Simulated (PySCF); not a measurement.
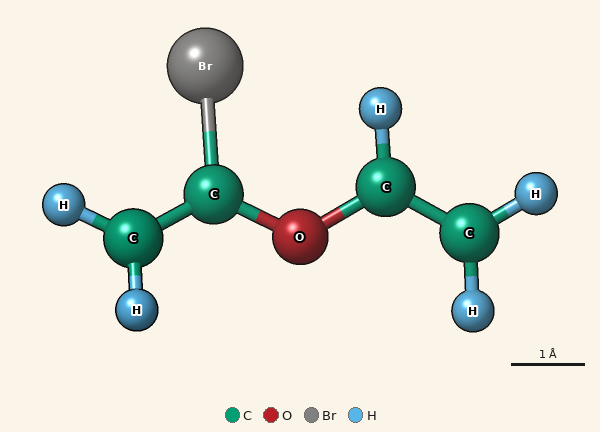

The structure as given in the input (ball-and-stick view, seen at a tilt). Bond lengths as drawn: Br–C 1.93 Å, C–C 1.32 Å, C–H 1.07 to 1.08 Å and C–O 1.33 to 1.37 Å.

**C$_{4}$H$_{5}$BrO: excited-state calculation**

C$_{4}$H$_{5}$BrO, SMILES C=COC(=C)Br, computed with TDA BHandHLYP/def2-SVPD, vertical, gas phase, core orbitals frozen in the response (PySCF 2.14.0).

The geometry comes from this level: GFN2-xTB. It belongs to a series of runs on one base structure; here: BHandHLYP/def2-SVPD; 12 states, TDA; aux def2-qzvpp-jkfit.

The input
```
{"job": {"kind": "uv", "xc": "BHandHLYP", "basis": "def2-SVPD", "nstates": 12, "ntriplets": 5, "tda": true, "scf": {"aux": "def2-qzvpp-jkfit"}}, "charge": 0, "multiplicity": 1}
C     -2.318512    -0.020868    -0.431819
C     -1.199117     0.226531     0.225028
O      0.017036     0.000674    -0.354541
C      1.180881     0.218425     0.261753
C      2.314517     0.413400    -0.394700
Br     1.212837     0.144398     2.189761
H     -3.270377     0.162232     0.027082
H     -2.306301    -0.402494    -1.436500
H     -1.187965     0.612434     1.237035
H      2.313067     0.458616    -1.468533
H      3.249360     0.519620     0.119473
```

The first line tells a small driver script what to run in PySCF; the rest is the geometry in Å.

Machine: 1 CPU thread, shared host.

Run as:
```bash
OMP_NUM_THREADS=1 python <driver script> task.json out
```

The program's output
```
final grid: 95976 points
cycle   1  E = -2804.0551617444  dE = -5.575e-02  |g| = 5.586e-01  |ddm| = 5.320e+00
cycle   2  E = -2804.0410686494  dE =  1.409e-02  |g| = 6.332e-01  |ddm| = 2.043e+00
cycle   3  E = -2804.1282402974  dE = -8.717e-02  |g| = 6.346e-02  |ddm| = 1.060e+00
cycle   4  E = -2804.1290057671  dE = -7.655e-04  |g| = 4.753e-02  |ddm| = 1.777e-01
cycle   5  E = -2804.1294791535  dE = -4.734e-04  |g| = 7.521e-03  |ddm| = 6.474e-02
cycle   6  E = -2804.1294926807  dE = -1.353e-05  |g| = 2.408e-03  |ddm| = 1.859e-02
cycle   7  E = -2804.1294941138  dE = -1.433e-06  |g| = 8.284e-04  |ddm| = 5.261e-03
cycle   8  E = -2804.1294943253  dE = -2.115e-07  |g| = 2.833e-04  |ddm| = 2.073e-03
cycle   9  E = -2804.1294943461  dE = -2.083e-08  |g| = 6.017e-05  |ddm| = 6.344e-04
cycle  10  E = -2804.1294943472  dE = -1.090e-09  |g| = 2.068e-05  |ddm| = 2.027e-04
cycle  11  E = -2804.1294943473  dE = -9.913e-11  |g| = 7.172e-06  |ddm| = 4.357e-05
converged SCF energy = -2804.1294943473

Static polarisability (au): isotropic 77.592, principal 51.207 80.640 100.929

Singlet excitations
state   eV       nm        f      main configurations
  1   5.2905    234.4   0.00772   H->L 0.77, H-1->L 0.11
  2   6.5931    188.1   0.59896   H->L+1 0.94
  3   6.6911    185.3   0.05999   H-1->L 0.39, H->L+2 0.28, H->L 0.13
  4   6.7845    182.7   0.01989   H-2->L 0.65, H->L+2 0.15
  5   6.8395    181.3   0.01963   H->L+2 0.38, H-1->L 0.26, H-2->L 0.20
  6   7.2064    172.0   0.12165   H->L+3 0.68, H->L+4 0.12
  7   7.2566    170.9   0.01046   H->L+4 0.65, H-1->L+2 0.11
  8   7.5618    164.0   0.02545   H->L+5 0.74
  9   7.6614    161.8   0.20194   H-1->L+1 0.78
 10   7.8920    157.1   0.00899   H-2->L+1 0.72, H-2->L+3 0.09
 11   7.9315    156.3   0.05641   H-3->L 0.33, H->L+6 0.30, H-2->L+1 0.12
 12   8.0388    154.2   0.03122   H->L+6 0.34, H-3->L 0.27

Triplet excitations (Tamm-Dancoff, eV): 3.9327 4.2159 4.9231 5.9681 6.3667
```

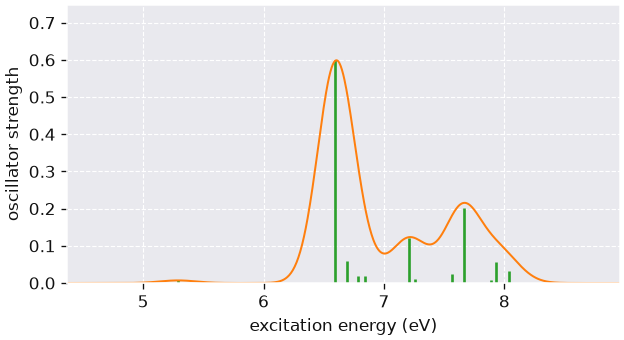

Computed excitations as sticks (degenerate states added up, dark ones marked on the axis), with a Gaussian envelope of 0.35 eV full width at half maximum, scaled to the tallest. Of the 12 states the lowest lies at 5.29 eV (f = 0.008); the strongest line is at 6.59 eV, or 188 nm (f = 0.599).

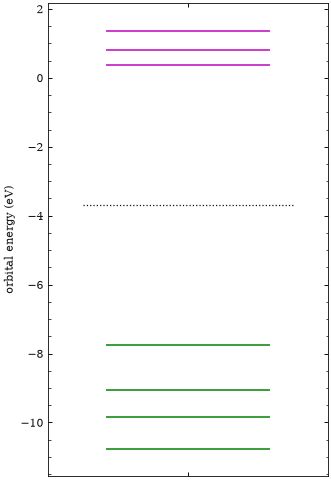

Orbital energies near the frontier; the dotted line parts filled from empty levels, and levels within 0.02 eV of each other stand side by side. Highest filled −7.76 eV, lowest empty 0.36 eV, 8.12 eV apart.

Key numbers

| quantity | value |
| --- | --- |
| outcome | converged |
| total energy | −2804.129494 hartree |
| HOMO | −7.76 eV |
| LUMO | 0.36 eV |
| dipole moment | 0.54 D |
| mean polarisability | 77.59 a.u. |
| lowest singlet excitation | 5.29 eV |
| wall time | 18 s |
| peak memory | 0.76 GiB |

Notes

Settings chosen away from the usual ones: BHandHLYP/def2-SVPD; 12 states, TDA; aux def2-qzvpp-jkfit. Spin–orbit coupling is left out, which matters for the heavy atoms.

Hardware: one thread of Arm Neoverse V2. The machine was shared with other jobs.
